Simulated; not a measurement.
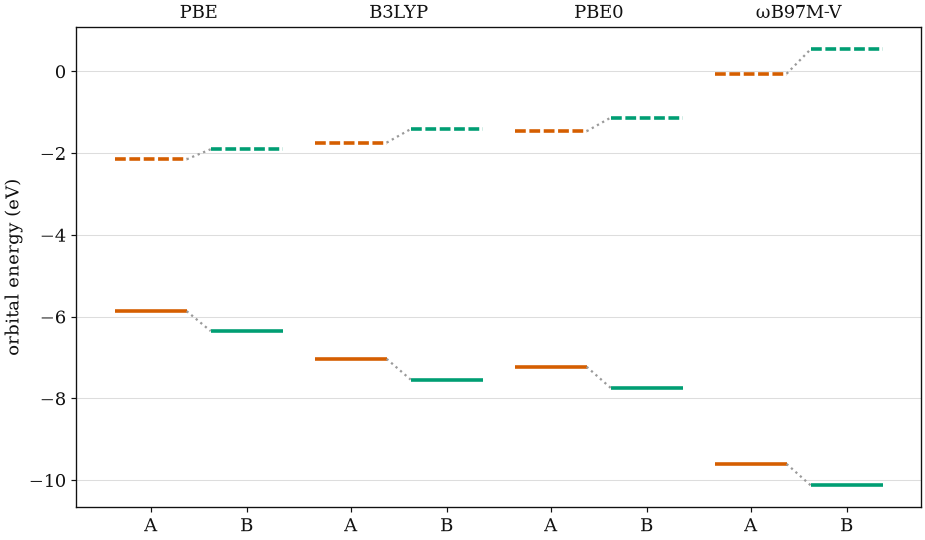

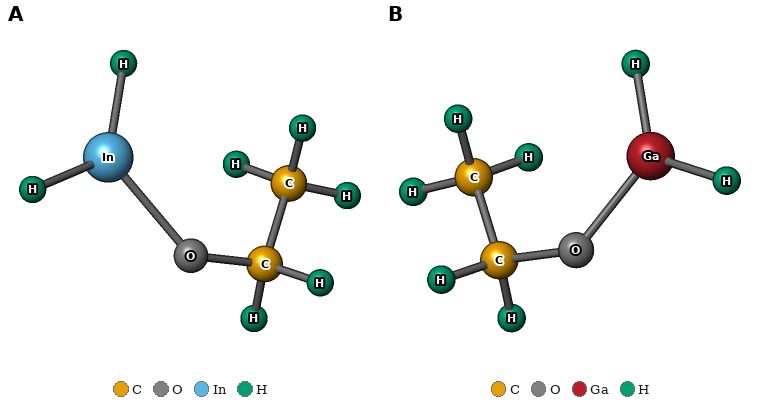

One change: A, C₂H₇InO (SMILES CC[O][InH2]), becomes B, C₂H₇GaO (SMILES CC[O][GaH2]). InH₂ on O is replaced by GaH₂. HOMO (solid) and LUMO (dashed) computed in def2-TZVPP at PBE0-D4/def2-TZVP geometries, both minima by their frequencies, gas phase. Empty levels above zero depend strongly on the basis.

What does the change do to HOMO and LUMO?

PBE: the HOMO falls by 0.49 eV, the LUMO rises by 0.25 eV, and the separation goes from 3.71 to 4.45 eV. B3LYP: the HOMO falls by 0.51 eV, the LUMO rises by 0.33 eV, and the separation goes from 5.29 to 6.13 eV. PBE0: the HOMO falls by 0.52 eV, the LUMO rises by 0.33 eV, and the separation goes from 5.76 to 6.61 eV. ωB97M-V: the HOMO falls by 0.52 eV, the LUMO rises by 0.60 eV, and the separation goes from 9.55 to 10.67 eV.

Do the functionals agree on the effect?

They agree on the direction for both levels; the HOMO shift lies between −0.52 and −0.49 eV and the LUMO shift between 0.25 and 0.60 eV, while the separations themselves differ by up to 6.2 eV between functionals.

Note: core potentials past krypton; spin-orbit coupling is left out, and with In it can shift these values; one conformer of each flexible molecule.
